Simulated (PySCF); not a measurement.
Geometry relaxation of CH$_{10}$NOSi$_{3}$

CH$_{10}$NOSi$_{3}$, multiplicity 2, computed with PBE0-D3(BJ)/def2-SVP geometry optimisation, gas phase (PySCF 2.14.0).

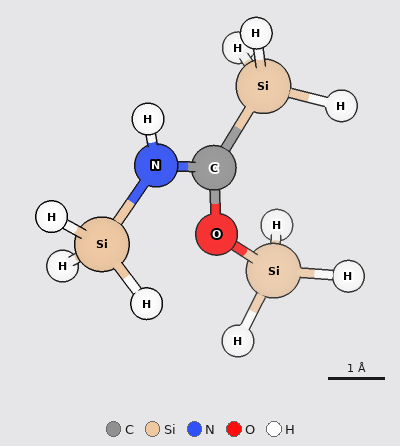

The structure as given in the input (ball-and-stick view, seen at a tilt). Bond lengths as drawn: C–N 1.37 Å, C–O 1.34 Å, C–Si 1.81 Å, H–N 1.00 Å, H–Si 1.44 to 1.49 Å, N–Si 1.77 Å and O–Si 1.62 Å.

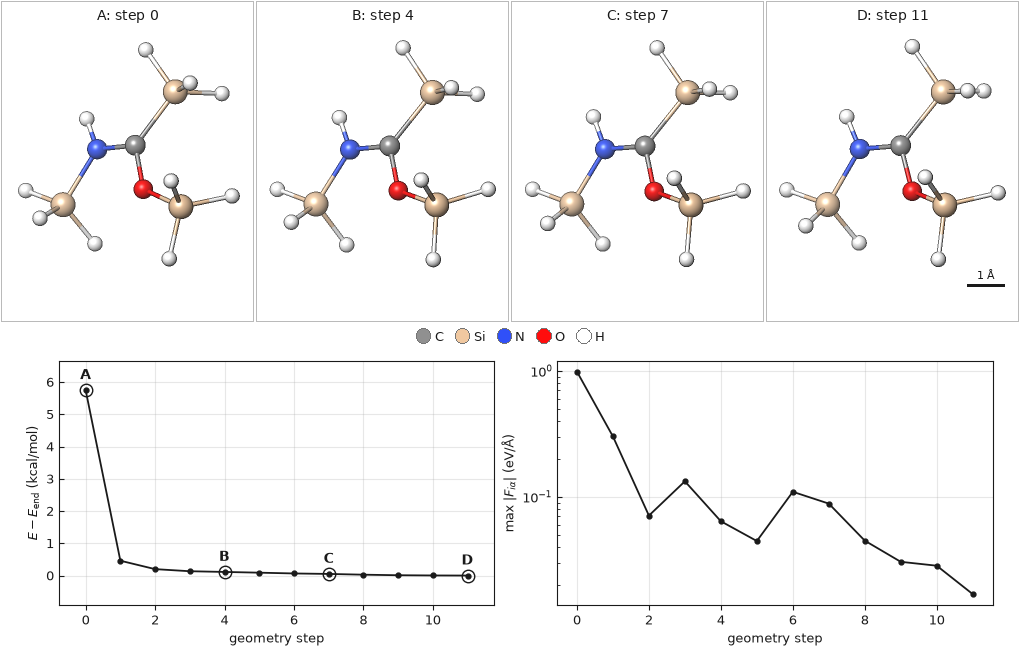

Frames of the relaxation (ball-and-stick view, seen at a tilt) above the curves, on which the letters mark them (steps are counted from 0).

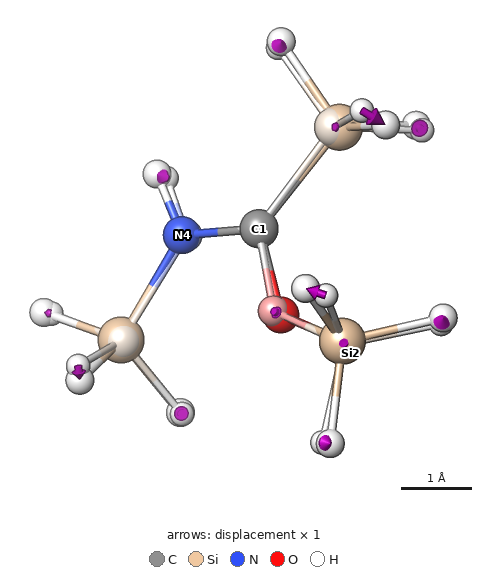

Start (faint) and end (solid) with the displacements as pink arrows, at true length (ball-and-stick view, seen at a tilt). The two geometries are laid on each other by the best rigid fit. The energy falls by 5.75 kcal/mol in 11 geometry steps. Largest force component: 0.99 eV/Å at the start, 0.017 eV/Å at the end. The atom that moves furthest after the best rigid fit is H10 (0.42 Å). Largest moves by element: H 0.42 Å, O 0.17 Å, Si 0.10 Å, N 0.07 Å, C 0.04 Å. Among the contacts that change: Si2–O6 1.625 → 1.680 Å, C1–Si3 1.806 → 1.854 Å, Si2–H8 1.443 → 1.486 Å, Si5–H14 1.449 → 1.492 Å. Among the angles that change: O6–Si2–H8 99.4° → 104.9°, C1–O6–Si2 132.6° → 128.5°, H8–Si2–H9 113.8° → 110.4°. (Atoms are counted from 1 in the order of the input.)

The input and output of the run follow.

Input file:
```
{"job": {"xc": "PBE0", "basis": "def2-SVP", "d3": "d3bj", "grid": 2, "kind": "geom", "shake": 0.01}, "charge": 0, "multiplicity": 2}
C      0.165833     0.185990     0.455700
Si     0.978053    -1.469633    -1.545187
Si     1.733930     0.530666     1.282748
N     -0.998384     0.823448     0.793223
Si    -2.477808     0.605783    -0.155321
O      0.000881    -0.488380    -0.695795
H      1.348913    -2.668191    -0.781101
H      0.118268    -1.739020    -2.672500
H      2.211538    -0.756065    -1.897520
H      2.526063    -0.714094     1.345137
H      1.385816     1.006229     2.640723
H      2.622702     1.557385     0.673868
H     -1.025980     1.355409     1.644472
H     -2.288426     1.138535    -1.489873
H     -3.442045     1.403544     0.612440
H     -2.870806    -0.782922    -0.188869
```

The first line tells a small driver script what to run in PySCF; the rest is the geometry in Å.

Launched with:
```bash
OMP_NUM_THREADS=1 python <driver script> task.json out
```

The program's output:
```
step   0  E = -1041.59036959  max force = 0.019205
step   1  E = -1041.59879522  max force = 0.005868
step   2  E = -1041.59921048  max force = 0.001380
step   3  E = -1041.59931458  max force = 0.002585
step   4  E = -1041.59934936  max force = 0.001245
step   5  E = -1041.59938581  max force = 0.000867
step   6  E = -1041.59942459  max force = 0.002132
step   7  E = -1041.59944811  max force = 0.001718
step   8  E = -1041.59948502  max force = 0.000873
step   9  E = -1041.59951256  max force = 0.000593
step  10  E = -1041.59952321  max force = 0.000551
step  11  E = -1041.59952830  max force = 0.000329
optimisation converged
```

Trajectory as extended XYZ (Å, eV, eV/Å), 12 frames, from step=0 to step=11:
```
16
Properties=species:S:1:pos:R:3:forces:R:3 step=0 energy=-28343.11762
C     0.1658    0.1860    0.4557   -0.2690   0.2656   0.3969
Si    0.9780   -1.4696   -1.5452    0.7217  -0.5478  -0.3183
Si    1.7339    0.5307    1.2828    0.6075   0.1005   0.2473
N    -0.9984    0.8235    0.7932   -0.9420   0.0620  -0.3383
Si   -2.4778    0.6058   -0.1553    0.9875   0.4836   0.8759
O     0.0009   -0.4884   -0.6958   -0.9867   0.5676   0.3481
H     1.3489   -2.6682   -0.7811    0.0666  -0.4501   0.1833
H     0.1183   -1.7390   -2.6725   -0.2404  -0.4231  -0.8720
H     2.2115   -0.7561   -1.8975    0.4462   0.2190  -0.2184
H     2.5261   -0.7141    1.3451    0.2670  -0.3319   0.0174
H     1.3858    1.0062    2.6407   -0.0645   0.0797   0.2909
H     2.6227    1.5574    0.6739    0.2057   0.2563  -0.1354
H    -1.0260    1.3554    1.6445    0.1246   0.1290   0.3383
H    -2.2884    1.1385   -1.4899   -0.0857   0.2583  -0.8261
H    -3.4421    1.4035    0.6124   -0.4378   0.2412   0.1343
H    -2.8708   -0.7829   -0.1889   -0.4006  -0.9099  -0.1237
16
Properties=species:S:1:pos:R:3:forces:R:3 step=1 energy=-28343.34689
C     0.1537    0.2532    0.4661   -0.1821  -0.1802  -0.3018
Si    0.9795   -1.4737   -1.5755    0.0023   0.0896   0.1870
Si    1.7801    0.5965    1.2512    0.2465   0.0932   0.1750
N    -1.0285    0.8846    0.8099    0.0370   0.0419   0.0467
Si   -2.5059    0.7015   -0.1180   -0.1009   0.0174  -0.0373
O    -0.0238   -0.4490   -0.6967   -0.0016  -0.0418  -0.0763
H     1.2989   -2.7014   -0.7871    0.0310   0.0373  -0.0034
H     0.2293   -1.8427   -2.8029   -0.0678   0.0523   0.0149
H     2.2360   -0.7484   -1.9350    0.0087  -0.0344   0.0363
H     2.6016   -0.6581    1.2654   -0.0416   0.0264  -0.0252
H     1.4625    1.0447    2.6468    0.0462  -0.0222  -0.0355
H     2.6467    1.6625    0.6265   -0.0463  -0.0311   0.0094
H    -1.0227    1.3979    1.6837   -0.0187  -0.0273  -0.0349
H    -2.3971    1.2226   -1.5120    0.0456   0.0336   0.0048
H    -3.5119    1.5173    0.6294    0.0449  -0.0117   0.0076
H    -2.9861   -0.7088   -0.1944   -0.0030  -0.0431   0.0327
16
Properties=species:S:1:pos:R:3:forces:R:3 step=2 energy=-28343.35820
C     0.1444    0.2491    0.4451   -0.0253  -0.0710  -0.0560
Si    0.9999   -1.4788   -1.5528    0.0014  -0.0013   0.0404
Si    1.7804    0.5988    1.2305    0.0567   0.0414   0.0321
N    -1.0389    0.8728    0.7994    0.0421   0.0132   0.0095
Si   -2.5269    0.7092   -0.1157   -0.0260  -0.0005  -0.0194
O    -0.0262   -0.4483   -0.7177   -0.0680   0.0325  -0.0392
H     1.2843   -2.7066   -0.7540    0.0236   0.0060   0.0055
H     0.2718   -1.8276   -2.7999   -0.0104   0.0122   0.0017
H     2.2771   -0.7704   -1.8657    0.0125  -0.0137   0.0151
H     2.6051   -0.6505    1.2090   -0.0102  -0.0086  -0.0106
H     1.4865    1.0221    2.6358    0.0118  -0.0117  -0.0011
H     2.6282    1.6764    0.6071   -0.0129   0.0062   0.0004
H    -1.0290    1.3743    1.6789   -0.0179  -0.0034   0.0052
H    -2.4180    1.2581   -1.4997    0.0154   0.0018   0.0044
H    -3.5121    1.5206    0.6600    0.0039  -0.0025   0.0034
H    -3.0143   -0.7001   -0.2029    0.0033  -0.0007   0.0087
16
Properties=species:S:1:pos:R:3:forces:R:3 step=3 energy=-28343.36103
C     0.1367    0.2540    0.4340    0.0863   0.0081   0.1329
Si    0.9988   -1.4802   -1.5306    0.0368  -0.0615  -0.0280
Si    1.7832    0.6040    1.2089   -0.0245   0.0038  -0.0361
N    -1.0448    0.8709    0.8047    0.0037  -0.0098  -0.0423
Si   -2.5292    0.7097   -0.1172   -0.0122   0.0053  -0.0043
O    -0.0376   -0.4331   -0.7326   -0.0854   0.0586  -0.0422
H     1.2434   -2.7098   -0.7214    0.0020  -0.0010   0.0051
H     0.3006   -1.8119   -2.7994    0.0090  -0.0049   0.0012
H     2.3003   -0.7976   -1.7970   -0.0019   0.0028  -0.0075
H     2.6115   -0.6409    1.1411    0.0027  -0.0040   0.0043
H     1.5148    0.9909    2.6287   -0.0036  -0.0051   0.0088
H     2.6093    1.7014    0.5932    0.0013   0.0126   0.0046
H    -1.0388    1.3596    1.6913    0.0085  -0.0119   0.0024
H    -2.4100    1.2780   -1.4924   -0.0070  -0.0055   0.0019
H    -3.5194    1.5062    0.6665   -0.0116   0.0019  -0.0010
H    -3.0065   -0.7023   -0.2205   -0.0042   0.0103   0.0002
16
Properties=species:S:1:pos:R:3:forces:R:3 step=4 energy=-28343.36197
C     0.1389    0.2500    0.4248    0.0138  -0.0167   0.0640
Si    1.0086   -1.4887   -1.5269    0.0273  -0.0451  -0.0124
Si    1.7831    0.6079    1.2018   -0.0242  -0.0045  -0.0388
N    -1.0453    0.8612    0.7964   -0.0012   0.0208   0.0069
Si   -2.5406    0.7188   -0.1131    0.0360  -0.0027   0.0059
O    -0.0333   -0.4318   -0.7462   -0.0325   0.0421  -0.0418
H     1.2393   -2.7143   -0.7074   -0.0041  -0.0005   0.0029
H     0.3250   -1.8228   -2.8028    0.0069  -0.0071   0.0006
H     2.3172   -0.8145   -1.7796   -0.0049   0.0058  -0.0144
H     2.6217   -0.6293    1.1191    0.0021   0.0030   0.0060
H     1.5136    0.9745    2.6268   -0.0057  -0.0020   0.0066
H     2.5970    1.7213    0.5982    0.0014   0.0074   0.0064
H    -1.0349    1.3417    1.6873   -0.0086   0.0036   0.0160
H    -2.4298    1.2984   -1.4839   -0.0049  -0.0066  -0.0030
H    -3.5186    1.5149    0.6867   -0.0001   0.0000  -0.0009
H    -3.0297   -0.6883   -0.2238   -0.0013   0.0024  -0.0039
16
Properties=species:S:1:pos:R:3:forces:R:3 step=5 energy=-28343.36297
C     0.1406    0.2474    0.4221   -0.0028  -0.0315   0.0248
Si    1.0057   -1.4943   -1.5282    0.0073  -0.0179   0.0119
Si    1.7818    0.6121    1.2003    0.0005  -0.0108  -0.0270
N    -1.0420    0.8582    0.7993   -0.0183   0.0122  -0.0105
Si   -2.5362    0.7224   -0.1129    0.0202  -0.0011   0.0061
O    -0.0340   -0.4268   -0.7548    0.0081   0.0446  -0.0075
H     1.2327   -2.7132   -0.6975   -0.0046   0.0030   0.0021
H     0.3224   -1.8375   -2.8016   -0.0006  -0.0045   0.0000
H     2.3160   -0.8262   -1.7882   -0.0059   0.0060  -0.0108
H     2.6323   -0.6160    1.1063    0.0041   0.0042   0.0022
H     1.5078    0.9590    2.6298   -0.0047  -0.0002   0.0012
H     2.5843    1.7421    0.6115   -0.0003   0.0020   0.0046
H    -1.0318    1.3318    1.6941   -0.0042  -0.0019   0.0074
H    -2.4240    1.3070   -1.4813   -0.0008  -0.0023  -0.0018
H    -3.5149    1.5159    0.6890    0.0023   0.0008  -0.0005
H    -3.0283   -0.6829   -0.2307   -0.0003  -0.0026  -0.0021
16
Properties=species:S:1:pos:R:3:forces:R:3 step=6 energy=-28343.36402
C     0.1448    0.2491    0.4231   -0.0781  -0.0481  -0.0499
Si    0.9920   -1.4988   -1.5228   -0.0336   0.0222   0.0293
Si    1.7869    0.6178    1.1951    0.0093   0.0127   0.0312
N    -1.0391    0.8529    0.8078    0.0057   0.0222   0.0268
Si   -2.5240    0.7254   -0.1198   -0.0087  -0.0063  -0.0047
O    -0.0367   -0.4027   -0.7674    0.1097  -0.0072  -0.0101
H     1.2116   -2.6975   -0.6613   -0.0004   0.0060   0.0008
H     0.3003   -1.8672   -2.7843   -0.0093  -0.0011  -0.0014
H     2.3049   -0.8476   -1.8100   -0.0044   0.0028  -0.0026
H     2.6593   -0.5910    1.0646   -0.0028   0.0026  -0.0105
H     1.5134    0.9150    2.6365    0.0053   0.0035  -0.0044
H     2.5637    1.7830    0.6411   -0.0002  -0.0077  -0.0049
H    -1.0369    1.3078    1.7127    0.0029  -0.0047  -0.0053
H    -2.4017    1.3250   -1.4807    0.0018   0.0061   0.0018
H    -3.5126    1.5067    0.6820    0.0042   0.0025   0.0015
H    -3.0135   -0.6788   -0.2594   -0.0013  -0.0055   0.0022
16
Properties=species:S:1:pos:R:3:forces:R:3 step=7 energy=-28343.36466
C     0.1459    0.2451    0.4185   -0.0587  -0.0315  -0.0367
Si    0.9928   -1.5044   -1.5229   -0.0397   0.0262   0.0218
Si    1.7848    0.6216    1.1941    0.0190   0.0026   0.0219
N    -1.0374    0.8471    0.8086   -0.0055  -0.0021  -0.0081
Si   -2.5229    0.7304   -0.1197   -0.0148  -0.0003   0.0019
O    -0.0308   -0.3956   -0.7789    0.0884   0.0095   0.0208
H     1.2086   -2.6920   -0.6455    0.0028   0.0028   0.0005
H     0.2964   -1.8853   -2.7783   -0.0055  -0.0011   0.0001
H     2.3067   -0.8611   -1.8222   -0.0016  -0.0006  -0.0016
H     2.6693   -0.5761    1.0467    0.0002   0.0006  -0.0076
H     1.5102    0.8973    2.6396    0.0041   0.0030  -0.0049
H     2.5481    1.8022    0.6546    0.0002  -0.0053  -0.0053
H    -1.0350    1.2918    1.7185    0.0037  -0.0045  -0.0049
H    -2.3995    1.3412   -1.4754    0.0033   0.0039   0.0014
H    -3.5083    1.5082    0.6894    0.0019   0.0004  -0.0003
H    -3.0168   -0.6713   -0.2701    0.0022  -0.0036   0.0009
16
Properties=species:S:1:pos:R:3:forces:R:3 step=8 energy=-28343.36567
C     0.1492    0.2443    0.4162   -0.0270  -0.0002  -0.0008
Si    0.9888   -1.5098   -1.5215   -0.0338   0.0159   0.0028
Si    1.7858    0.6283    1.1958    0.0118  -0.0009   0.0026
N    -1.0369    0.8383    0.8110   -0.0056  -0.0205  -0.0224
Si   -2.5196    0.7346   -0.1232   -0.0117   0.0045   0.0055
O    -0.0164   -0.3754   -0.7929    0.0449   0.0147   0.0243
H     1.1972   -2.6794   -0.6188    0.0067  -0.0018   0.0004
H     0.2767   -1.9087   -2.7628    0.0010  -0.0004   0.0011
H     2.3063   -0.8879   -1.8477    0.0032  -0.0045   0.0005
H     2.6858   -0.5529    1.0164    0.0009  -0.0038  -0.0022
H     1.5159    0.8704    2.6481    0.0026   0.0003  -0.0030
H     2.5294    1.8304    0.6767    0.0002  -0.0012  -0.0042
H    -1.0389    1.2646    1.7296    0.0022   0.0002  -0.0024
H    -2.3917    1.3672   -1.4684    0.0021   0.0001   0.0001
H    -3.5070    1.5001    0.6952   -0.0012  -0.0026  -0.0014
H    -3.0123   -0.6652   -0.2964    0.0038   0.0002  -0.0010
16
Properties=species:S:1:pos:R:3:forces:R:3 step=9 energy=-28343.36642
C     0.1543    0.2501    0.4179    0.0012   0.0213   0.0305
Si    0.9792   -1.5125   -1.5190   -0.0144  -0.0020  -0.0095
Si    1.7905    0.6378    1.1994   -0.0035   0.0003  -0.0139
N    -1.0374    0.8311    0.8149   -0.0002  -0.0254  -0.0139
Si   -2.5145    0.7339   -0.1291   -0.0017   0.0054   0.0039
O     0.0023   -0.3476   -0.8028    0.0035   0.0121   0.0025
H     1.1724   -2.6686   -0.5959    0.0056  -0.0033   0.0001
H     0.2490   -1.9193   -2.7474    0.0044   0.0001   0.0002
H     2.3056   -0.9238   -1.8693    0.0039  -0.0046   0.0012
H     2.7009   -0.5298    0.9861   -0.0002  -0.0056   0.0032
H     1.5306    0.8477    2.6580    0.0013  -0.0018   0.0010
H     2.5169    1.8575    0.6976   -0.0001   0.0011  -0.0015
H    -1.0479    1.2386    1.7419    0.0011   0.0058  -0.0006
H    -2.3817    1.3906   -1.4622   -0.0007  -0.0021  -0.0006
H    -3.5112    1.4795    0.6962   -0.0028  -0.0037  -0.0005
H    -2.9966   -0.6661   -0.3288    0.0026   0.0022  -0.0021
16
Properties=species:S:1:pos:R:3:forces:R:3 step=10 energy=-28343.36670
C     0.1588    0.2579    0.4206    0.0084   0.0184   0.0284
Si    0.9702   -1.5126   -1.5175   -0.0001  -0.0099  -0.0071
Si    1.7952    0.6456    1.2015   -0.0090   0.0013  -0.0124
N    -1.0377    0.8284    0.8181    0.0020  -0.0199   0.0016
Si   -2.5103    0.7298   -0.1330    0.0032   0.0032   0.0006
O     0.0147   -0.3272   -0.8070   -0.0093   0.0083  -0.0143
H     1.1451   -2.6662   -0.5873    0.0019  -0.0017  -0.0001
H     0.2323   -1.9142   -2.7430    0.0030   0.0008  -0.0003
H     2.3068   -0.9513   -1.8738    0.0018  -0.0018   0.0004
H     2.7083   -0.5166    0.9702   -0.0006  -0.0037   0.0046
H     1.5430    0.8385    2.6638    0.0005  -0.0014   0.0017
H     2.5141    1.8732    0.7081    0.0000   0.0007  -0.0004
H    -1.0546    1.2265    1.7491    0.0010   0.0082  -0.0016
H    -2.3767    1.4004   -1.4590   -0.0020  -0.0012  -0.0003
H    -3.5167    1.4589    0.6951   -0.0020  -0.0026   0.0007
H    -2.9802   -0.6720   -0.3488    0.0011   0.0014  -0.0017
16
Properties=species:S:1:pos:R:3:forces:R:3 step=11 energy=-28343.36684
C     0.1631    0.2656    0.4217    0.0073   0.0054   0.0086
Si    0.9627   -1.5124   -1.5169    0.0065  -0.0089   0.0003
Si    1.7991    0.6528    1.2027   -0.0059   0.0002  -0.0037
N    -1.0372    0.8266    0.8203   -0.0005  -0.0132   0.0129
Si   -2.5069    0.7245   -0.1350    0.0035   0.0006  -0.0016
O     0.0246   -0.3101   -0.8114   -0.0091   0.0069  -0.0169
H     1.1160   -2.6672   -0.5840   -0.0010   0.0004  -0.0002
H     0.2229   -1.9037   -2.7446    0.0006   0.0007  -0.0008
H     2.3100   -0.9756   -1.8705   -0.0004   0.0008  -0.0004
H     2.7136   -0.5064    0.9613   -0.0001  -0.0006   0.0036
H     1.5511    0.8342    2.6672   -0.0006   0.0003   0.0011
H     2.5136    1.8855    0.7155    0.0002  -0.0007  -0.0006
H    -1.0582    1.2197    1.7534    0.0014   0.0087  -0.0030
H    -2.3757    1.4054   -1.4560   -0.0021   0.0006   0.0003
H    -3.5212    1.4392    0.6959   -0.0004  -0.0011   0.0012
H    -2.9653   -0.6792   -0.3624    0.0006  -0.0001  -0.0010
```

Summary:

| quantity | value |
| --- | --- |
| outcome | converged |
| total energy | −1041.599528 hartree |
| ⟨S²⟩ | 0.753 |
| dipole moment | 0.47 D |
| point group | C1 |
| hardware | 1 CPU thread, shared host |
| wall time | 3.5 min |
| peak memory | 0.79 GiB |

Hardware: one thread of Arm Neoverse V2. The machine was shared with other jobs.
